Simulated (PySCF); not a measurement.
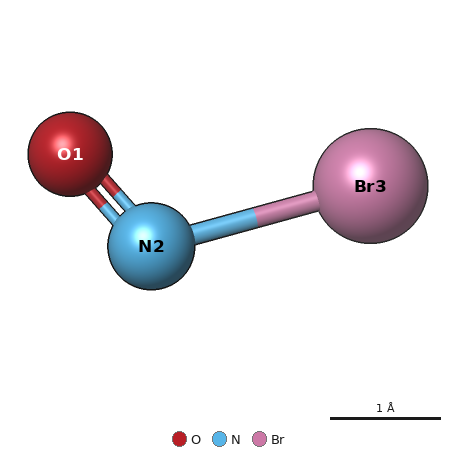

Orthographic view. Depth is shown by fading: the farther an atom, the more it takes the colour of the background. Computed geometry: PBE0-D3(BJ)/def2-TZVP optimisation. No frequency run is at hand to confirm it as a minimum.

List all interatomic distances (Å) as a matrix.

| atom | O1 | N2 | Br3 |
| --- | --- | --- | --- |
| O1 | 0.00 |  |  |
| N2 | 1.13 | 0.00 |  |
| Br3 | 2.78 | 2.12 | 0.00 |

Run time: the PBE0-D3(BJ)/def2-TZVP geometry optimisation behind this (3 atoms in its input) took 19 s of wall time on one thread of Arm Neoverse V1, with a peak memory of 0.41 GiB. The host was shared with other jobs, which can slow a run.
